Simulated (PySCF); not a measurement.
## Geometry relaxation of CO₂ (part 1 of 2)

System: CO₂.
Method: HF/def2-TZVP, RHF (PySCF 2.14.0).

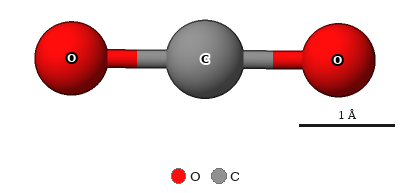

Figure 1. The input geometry (ball-and-stick view, seen at an oblique angle).

## Input (run.py)
```python
# CO2
import numpy
from pyscf import gto, scf, symm
from pyscf.hessian import thermo
from pyscf.geomopt.geometric_solver import kernel as optimise

mol = gto.M(
    atom='''
O    0.000000   0.000000  -1.405001
C    0.000000   0.000000   0.000000
O    0.000000   0.000000   1.405001
''',
    max_memory=2480,
    basis='def2-tzvp',
    verbose=4,
)

myscf = scf.RHF(mol)
myscf.max_cycle = 100
converged, mol_eq = optimise(myscf, maxsteps=100)
print('converged:', converged)
print(mol_eq.tostring())

myscf.reset(mol_eq)
mol = mol_eq
myscf.kernel()
etot = myscf.e_tot
print('E = %.10f Eh' % etot)
hess = myscf.Hessian().kernel()
modes = thermo.harmonic_analysis(mol, hess)
print('frequencies (1/cm)', numpy.round(modes['freq_wavenumber'], 1))
symm.geom.TOLERANCE = 1e-3  # for the symmetry number
th = thermo.thermo(myscf, modes['freq_au'], 298.15, 101325)
thermo.dump_thermo(mol, th)
```

Command:
```bash
OMP_NUM_THREADS=1 python run.py
```

## The program's output
```
PySCF version 2.14.0

[INPUT] num. atoms = 3
[INPUT] num. electrons = 22
[INPUT] charge = 0
[INPUT] spin (= nelec alpha-beta = 2S) = 0
[INPUT] symmetry False subgroup None
[INPUT] Mole.unit = angstrom
[INPUT] Symbol           X                Y                Z      unit          X                Y                Z       unit  Magmom
[INPUT]  1 O      0.000000000000   0.000000000000  -1.405001000000 AA    0.000000000000   0.000000000000  -2.655067094740 Bohr   0.0
[INPUT]  2 C      0.000000000000   0.000000000000   0.000000000000 AA    0.000000000000   0.000000000000   0.000000000000 Bohr   0.0
[INPUT]  3 O      0.000000000000   0.000000000000   1.405001000000 AA    0.000000000000   0.000000000000   2.655067094740 Bohr   0.0

nuclear repulsion = 48.2097044754844
number of shells = 33
number of NR pGTOs = 138
number of NR cGTOs = 93
basis = def2-tzvp
ecp = {}
Create scanner for <class 'pyscf.grad.rhf.Gradients'>
Create scanner for <class 'pyscf.scf.hf.RHF'>

#|     Arguments passed to driver run_optimizer():      |#
customengine              <pyscf.geomopt.geometric_solver.PySCFEngine object>
maxiter                   100
----------------------------------------------------------
Custom engine selected.
Bonds will be generated from interatomic distances less than 1.20 times sum of covalent radii
9 internal coordinates being used (instead of 9 Cartesians)
Internal coordinate system (atoms numbered from 1):
Distance 1-2
Distance 2-3
LinearAngleX 1-2-3
LinearAngleY 1-2-3
Translation-X 1-3
Translation-Y 1-3
Translation-Z 1-3
Rotation-A 1-3
Rotation-B 1-3
Rotation-C 1-3
<class 'geometric.internal.Distance'> : 2
<class 'geometric.internal.LinearAngle'> : 2
<class 'geometric.internal.TranslationX'> : 1
<class 'geometric.internal.TranslationY'> : 1
<class 'geometric.internal.TranslationZ'> : 1
<class 'geometric.internal.RotationA'> : 1
<class 'geometric.internal.RotationB'> : 1
<class 'geometric.internal.RotationC'> : 1
> ===== Optimization Info: ====
> Job type: Energy minimization
> Maximum number of optimization cycles: 100
> Initial / maximum trust radius (Angstrom): 0.100 / 0.300
> Convergence Criteria:
> Will converge when all 5 criteria are reached:
>  |Delta-E| < 1.00e-06
>  RMS-Grad  < 3.00e-04
>  Max-Grad  < 4.50e-04
>  RMS-Disp  < 1.20e-03
>  Max-Disp  < 1.80e-03
> === End Optimization Info ===

Geometry optimization cycle 1
Cartesian coordinates (Angstrom)
 Atom        New coordinates             dX        dY        dZ
   O   0.000000   0.000000  -1.405001    0.000000  0.000000  0.000000
   C   0.000000   0.000000   0.000000    0.000000  0.000000  0.000000
   O   0.000000   0.000000   1.405001    0.000000  0.000000  0.000000

WARN: Mole.unit (angstrom) is changed to Bohr

New geometry
   1 O      0.000000000000   0.000000000000  -1.405001000000 AA    0.000000000000   0.000000000000  -2.655067094740 Bohr
   2 C      0.000000000000   0.000000000000   0.000000000000 AA    0.000000000000   0.000000000000   0.000000000000 Bohr
   3 O      0.000000000000   0.000000000000   1.405001000000 AA    0.000000000000   0.000000000000   2.655067094740 Bohr

******** <class 'pyscf.scf.hf.RHF_Scanner'> ********
method = RHF_Scanner
initial guess = minao
damping factor = 0
level_shift factor = 0
DIIS = <class 'pyscf.scf.diis.CDIIS'>
diis_start_cycle = 1
diis_space = 8
diis_damp = 0
SCF conv_tol = 1e-09
SCF conv_tol_grad = None
SCF max_cycles = 100
direct_scf = True
direct_scf_tol = 1e-13
Set gradient conv threshold to 3.16228e-05
Initial guess from minao.
init E= -187.126151555537
  HOMO = -0.43141964833116  LUMO = -0.0166238878284268  gap/eV = 11.28717
cycle= 1 E= -187.291291627176  delta_E= -0.165  |g|= 0.973  |ddm|= 1.48
  HOMO = -0.495386062960792  LUMO = -0.0702243251494036  gap/eV = 11.56924
cycle= 2 E= -187.267187882226  delta_E= 0.0241  |g|= 1.15  |ddm|= 0.968
  HOMO = -0.550059604396813  LUMO = 0.0245186377553107  gap/eV = 15.63507
cycle= 3 E= -187.518527456852  delta_E= -0.251  |g|= 0.0588  |ddm|= 0.481
  HOMO = -0.531029580538677  LUMO = 0.0559367413233179  gap/eV = 15.97217
cycle= 4 E= -187.519467761161  delta_E= -0.00094  |g|= 0.0196  |ddm|= 0.0425
  HOMO = -0.534040371536929  LUMO = 0.0551370042757209  gap/eV = 16.03233
cycle= 5 E= -187.519617046772  delta_E= -0.000149  |g|= 0.00679  |ddm|= 0.0191
  HOMO = -0.533910406838164  LUMO = 0.0544419635777025  gap/eV = 16.00988
cycle= 6 E= -187.519632524162  delta_E= -1.55e-05  |g|= 0.00185  |ddm|= 0.00532
  HOMO = -0.534188591993453  LUMO = 0.0541859594837483  gap/eV = 16.01049
cycle= 7 E= -187.519634829908  delta_E= -2.31e-06  |g|= 0.000596  |ddm|= 0.00238
  HOMO = -0.534215452851944  LUMO = 0.0542284255803532  gap/eV = 16.01237
cycle= 8 E= -187.519635175909  delta_E= -3.46e-07  |g|= 7.97e-05  |ddm|= 0.00125
  HOMO = -0.534213656183101  LUMO = 0.0542251788104871  gap/eV = 16.01224
cycle= 9 E= -187.519635180259  delta_E= -4.35e-09  |g|= 7.22e-06  |ddm|= 0.000156
  HOMO = -0.534214120827099  LUMO = 0.0542259190611772  gap/eV = 16.01227
cycle= 10 E= -187.519635180277  delta_E= -1.79e-11  |g|= 7.09e-07  |ddm|= 1.08e-05
  HOMO = -0.534214098628082  LUMO = 0.0542258217896144  gap/eV = 16.01227
Extra cycle  E= -187.519635180278  delta_E= -4.26e-13  |g|= 2.15e-07  |ddm|= 1.04e-06
converged SCF energy = -187.519635180278

******** <class 'pyscf.grad.rhf.Gradients_Scanner'> for <class 'pyscf.scf.hf.RHF_Scanner'> ********
unit = Eh/Bohr
--------------- RHF_Scanner gradients ---------------
         x                y                z
0 O    -0.0000000000     0.0000000000    -0.2797866226
1 C     0.0000000000     0.0000000000    -0.0000000000
2 O     0.0000000000    -0.0000000000     0.2797866226
----------------------------------------------
cycle 1: E = -187.51963518  dE = -187.52  norm(grad) = 0.395678
Step    0 : Gradient = 2.284e-01/2.798e-01 (rms/max) Energy = -187.5196351803
Hessian Eigenvalues: 5.00000e-02 5.00000e-02 5.00000e-02 ... 2.50000e-01 4.48017e-01 4.48017e-01

Geometry optimization cycle 2
Cartesian coordinates (Angstrom)
 Atom        New coordinates             dX        dY        dZ
   O   0.000000  -0.000000  -1.282527    0.000000 -0.000000  0.122474
   C  -0.000000  -0.000000   0.000000   -0.000000 -0.000000  0.000000
   O  -0.000000   0.000000   1.282527   -0.000000  0.000000 -0.122474
New geometry
   1 O      0.000000000000  -0.000000000000  -1.282526512857 AA    0.000000000000  -0.000000000000  -2.423623856793 Bohr
   2 C     -0.000000000000  -0.000000000000   0.000000000000 AA   -0.000000000000  -0.000000000000   0.000000000000 Bohr
   3 O     -0.000000000000   0.000000000000   1.282526512857 AA   -0.000000000000   0.000000000000   2.423623856793 Bohr

******** <class 'pyscf.scf.hf.RHF_Scanner'> ********
method = RHF_Scanner
initial guess = minao
damping factor = 0
level_shift factor = 0
DIIS = <class 'pyscf.scf.diis.CDIIS'>
diis_start_cycle = 1
diis_space = 8
diis_damp = 0
SCF conv_tol = 1e-09
SCF conv_tol_grad = None
SCF max_cycles = 100
direct_scf = True
direct_scf_tol = 1e-13
Set gradient conv threshold to 3.16228e-05
init E= -187.96091672193
  HOMO = -0.457004871781994  LUMO = 0.197129291594993  gap/eV = 17.79990
cycle= 1 E= -187.633929947348  delta_E= 0.327  |g|= 0.163  |ddm|= 0.222
  HOMO = -0.553271884856429  LUMO = 0.0960015359385617  gap/eV = 17.66763
cycle= 2 E= -187.640100144769  delta_E= -0.00617  |g|= 0.0886  |ddm|= 0.138
  HOMO = -0.544967321800428  LUMO = 0.115884731870205  gap/eV = 17.98270
cycle= 3 E= -187.641607085613  delta_E= -0.00151  |g|= 0.0288  |ddm|= 0.0527
  HOMO = -0.53774844245844  LUMO = 0.11761709025288  gap/eV = 17.83340
cycle= 4 E= -187.641872784434  delta_E= -0.000266  |g|= 0.0134  |ddm|= 0.0176
  HOMO = -0.53778382310115  LUMO = 0.117327800961213  gap/eV = 17.82650
cycle= 5 E= -187.641966091129  delta_E= -9.33e-05  |g|= 0.00235  |ddm|= 0.0167
  HOMO = -0.53802953508757  LUMO = 0.117065373680238  gap/eV = 17.82604
cycle= 6 E= -187.641968548515  delta_E= -2.46e-06  |g|= 0.000286  |ddm|= 0.00345
  HOMO = -0.538044917207027  LUMO = 0.117048188189092  gap/eV = 17.82599
cycle= 7 E= -187.641968576258  delta_E= -2.77e-08  |g|= 4.69e-05  |ddm|= 0.000433
  HOMO = -0.538036349902033  LUMO = 0.117052374674086  gap/eV = 17.82587
cycle= 8 E= -187.641968576896  delta_E= -6.38e-10  |g|= 3.04e-06  |ddm|= 4.53e-05
  HOMO = -0.538036266360518  LUMO = 0.117052425735249  gap/eV = 17.82587
Extra cycle  E= -187.641968576899  delta_E= -2.96e-12  |g|= 8.86e-07  |ddm|= 6.19e-06
converged SCF energy = -187.641968576899

******** <class 'pyscf.grad.rhf.Gradients_Scanner'> for <class 'pyscf.scf.hf.RHF_Scanner'> ********
unit = Eh/Bohr
--------------- RHF_Scanner gradients ---------------
         x                y                z
0 O     0.0000000000     0.0000000000    -0.2335576678
1 C     0.0000000000    -0.0000000000     0.0000000000
2 O    -0.0000000000     0.0000000000     0.2335576678
----------------------------------------------
cycle 2: E = -187.641968577  dE = -0.122333  norm(grad) = 0.3303
Step    1 : Displace = 1.000e-01/1.225e-01 (rms/max) Trust = 1.000e-01 (=) Grad = 1.907e-01/2.336e-01 (rms/max) E (change) = -187.6419685769 (-1.223e-01) Quality = 1.159
Hessian Eigenvalues: 5.00000e-02 5.00000e-02 5.00000e-02 ... 2.50000e-01 2.50000e-01 4.48017e-01

Geometry optimization cycle 3
Cartesian coordinates (Angstrom)
 Atom        New coordinates             dX        dY        dZ
   O  -0.000000   0.000000  -1.109321   -0.000000  0.000000  0.173205
   C  -0.000000   0.000000  -0.000000   -0.000000  0.000000 -0.000000
   O   0.000000  -0.000000   1.109321    0.000000 -0.000000 -0.173205
New geometry
   1 O     -0.000000000000   0.000000000000  -1.109321432094 AA   -0.000000000000   0.000000000000  -2.096313690769 Bohr
   2 C     -0.000000000000   0.000000000000  -0.000000000000 AA   -0.000000000000   0.000000000000  -0.000000000000 Bohr
   3 O      0.000000000000  -0.000000000000   1.109321432094 AA    0.000000000000  -0.000000000000   2.096313690769 Bohr

******** <class 'pyscf.scf.hf.RHF_Scanner'> ********
method = RHF_Scanner
initial guess = minao
damping factor = 0
level_shift factor = 0
DIIS = <class 'pyscf.scf.diis.CDIIS'>
diis_start_cycle = 1
diis_space = 8
diis_damp = 0
SCF conv_tol = 1e-09
SCF conv_tol_grad = None
SCF max_cycles = 100
direct_scf = True
direct_scf_tol = 1e-13
Set gradient conv threshold to 3.16228e-05
init E= -188.283210377473
  HOMO = -0.416431779657919  LUMO = 0.24777703802539  gap/eV = 18.07404
cycle= 1 E= -187.702166438647  delta_E= 0.581  |g|= 0.232  |ddm|= 0.307
  HOMO = -0.572809523711858  LUMO = 0.126011490041044  gap/eV = 19.01589
cycle= 2 E= -187.713813271788  delta_E= -0.0116  |g|= 0.0997  |ddm|= 0.196
  HOMO = -0.552787264840661  LUMO = 0.137304457260914  gap/eV = 18.77835
cycle= 3 E= -187.715447189761  delta_E= -0.00163  |g|= 0.0226  |ddm|= 0.0587
  HOMO = -0.545956697329774  LUMO = 0.138421412302588  gap/eV = 18.62288
cycle= 4 E= -187.715597321535  delta_E= -0.00015  |g|= 0.0117  |ddm|= 0.0166
  HOMO = -0.546989401365339  LUMO = 0.138429811942864  gap/eV = 18.65121
cycle= 5 E= -187.715630722708  delta_E= -3.34e-05  |g|= 0.0016  |ddm|= 0.00773
  HOMO = -0.547135999451361  LUMO = 0.138327095223968  gap/eV = 18.65240
cycle= 6 E= -187.715631790492  delta_E= -1.07e-06  |g|= 0.000186  |ddm|= 0.00216
  HOMO = -0.547155729718651  LUMO = 0.13831760457234  gap/eV = 18.65268
cycle= 7 E= -187.715631800263  delta_E= -9.77e-09  |g|= 2.27e-05  |ddm|= 0.000385
  HOMO = -0.547151273767465  LUMO = 0.13831892541236  gap/eV = 18.65259
cycle= 8 E= -187.71563180045  delta_E= -1.86e-10  |g|= 2.23e-06  |ddm|= 2.96e-05
  HOMO = -0.547151069931683  LUMO = 0.138319010716213  gap/eV = 18.65259
Extra cycle  E= -187.715631800453  delta_E= -3.3e-12  |g|= 7.09e-07  |ddm|= 7.22e-06
converged SCF energy = -187.715631800453

******** <class 'pyscf.grad.rhf.Gradients_Scanner'> for <class 'pyscf.scf.hf.RHF_Scanner'> ********
unit = Eh/Bohr
--------------- RHF_Scanner gradients ---------------
         x                y                z
0 O     0.0000000000    -0.0000000000     0.0744819498
1 C    -0.0000000000     0.0000000000    -0.0000000000
2 O    -0.0000000000    -0.0000000000    -0.0744819498
----------------------------------------------
cycle 3: E = -187.7156318  dE = -0.0736632  norm(grad) = 0.105333
Step    2 : Displace = 1.414e-01/1.732e-01 (rms/max) Trust = 1.414e-01 (+) Grad = 6.081e-02/7.448e-02 (rms/max) E (change) = -187.7156318005 (-7.366e-02) Quality = 0.560
Hessian Eigenvalues: 5.00000e-02 5.00000e-02 5.00000e-02 ... 2.50000e-01 4.48017e-01 9.41125e-01

Geometry optimization cycle 4
Cartesian coordinates (Angstrom)
 Atom        New coordinates             dX        dY        dZ
   O  -0.000000   0.000000  -1.151201   -0.000000  0.000000 -0.041880
   C  -0.000000   0.000000  -0.000000    0.000000 -0.000000 -0.000000
   O   0.000000  -0.000000   1.151201    0.000000  0.000000  0.041880
New geometry
   1 O     -0.000000000000   0.000000000000  -1.151201279326 AA   -0.000000000000   0.000000000000  -2.175455132176 Bohr
   2 C     -0.000000000000   0.000000000000  -0.000000000000 AA   -0.000000000000   0.000000000000  -0.000000000001 Bohr
   3 O      0.000000000000  -0.000000000000   1.151201279325 AA    0.000000000000  -0.000000000000   2.175455132174 Bohr

******** <class 'pyscf.scf.hf.RHF_Scanner'> ********
method = RHF_Scanner
initial guess = minao
damping factor = 0
level_shift factor = 0
DIIS = <class 'pyscf.scf.diis.CDIIS'>
diis_start_cycle = 1
diis_space = 8
diis_damp = 0
SCF conv_tol = 1e-09
SCF conv_tol_grad = None
SCF max_cycles = 100
direct_scf = True
direct_scf_tol = 1e-13
Set gradient conv threshold to 3.16228e-05
init E= -187.580842946007
  HOMO = -0.578035799950791  LUMO = 0.106232861412341  gap/eV = 18.61990
cycle= 1 E= -187.717332408057  delta_E= -0.136  |g|= 0.0517  |ddm|= 0.0917
  HOMO = -0.53867434956231  LUMO = 0.137613006348815  gap/eV = 18.40272
cycle= 2 E= -187.717921458702  delta_E= -0.000589  |g|= 0.0206  |ddm|= 0.0421
  HOMO = -0.543526987388495  LUMO = 0.134927515245863  gap/eV = 18.46169
cycle= 3 E= -187.71799499805  delta_E= -7.35e-05  |g|= 0.00518  |ddm|= 0.0126
  HOMO = -0.544912049415633  LUMO = 0.134744809437624  gap/eV = 18.49441
cycle= 4 E= -187.71800258886  delta_E= -7.59e-06  |g|= 0.00276  |ddm|= 0.00367
  HOMO = -0.544691121337629  LUMO = 0.134741918921932  gap/eV = 18.48831
cycle= 5 E= -187.718004540001  delta_E= -1.95e-06  |g|= 0.000438  |ddm|= 0.00187
  HOMO = -0.544668953437688  LUMO = 0.134762286237063  gap/eV = 18.48827
cycle= 6 E= -187.718004634393  delta_E= -9.44e-08  |g|= 6.45e-05  |ddm|= 0.000613
  HOMO = -0.54466417851108  LUMO = 0.134765418209032  gap/eV = 18.48822
cycle= 7 E= -187.718004635614  delta_E= -1.22e-09  |g|= 7.37e-06  |ddm|= 0.000108
  HOMO = -0.544665845987982  LUMO = 0.134764842989618  gap/eV = 18.48825
cycle= 8 E= -187.718004635633  delta_E= -1.91e-11  |g|= 5.84e-07  |ddm|= 9.54e-06
  HOMO = -0.544665889371236  LUMO = 0.134764818733316  gap/eV = 18.48825
Extra cycle  E= -187.718004635632  delta_E= 7.67e-13  |g|= 1.83e-07  |ddm|= 1.9e-06
converged SCF energy = -187.718004635632

******** <class 'pyscf.grad.rhf.Gradients_Scanner'> for <class 'pyscf.scf.hf.RHF_Scanner'> ********
unit = Eh/Bohr
--------------- RHF_Scanner gradients ---------------
         x                y                z
0 O     0.0000000000    -0.0000000000    -0.0391475320
1 C     0.0000000000     0.0000000000     0.0000000000
2 O    -0.0000000000     0.0000000000     0.0391475320
----------------------------------------------
cycle 4: E = -187.718004636  dE = -0.00237284  norm(grad) = 0.055363
Step    3 : Displace = 3.419e-02/4.188e-02 (rms/max) Trust = 1.414e-01 (=) Grad = 3.196e-02/3.915e-02 (rms/max) E (change) = -187.7180046356 (-2.373e-03) Quality = 0.403
Hessian Eigenvalues: 5.00000e-02 5.00000e-02 5.00000e-02 ... 2.50000e-01 4.48017e-01 1.43578e+00

Geometry optimization cycle 5
Cartesian coordinates (Angstrom)
 Atom        New coordinates             dX        dY        dZ
   O  -0.000000   0.000000  -1.136773   -0.000000  0.000000  0.014428
   C  -0.000000  -0.000000  -0.000000   -0.000000 -0.000000  0.000000
   O   0.000000  -0.000000   1.136773    0.000000 -0.000000 -0.014428
New geometry
   1 O     -0.000000000000   0.000000000000  -1.136772870129 AA   -0.000000000000   0.000000000000  -2.148189390380 Bohr
   2 C     -0.000000000000  -0.000000000000  -0.000000000000 AA   -0.000000000000  -0.000000000000  -0.000000000001 Bohr
   3 O      0.000000000000  -0.000000000000   1.136772870129 AA    0.000000000000  -0.000000000000   2.148189390379 Bohr
```

Timing: the PySCF run behind this (3 atoms in its input) took 71 s on one thread of Arm Neoverse V1. The host was shared, so the time is rough.
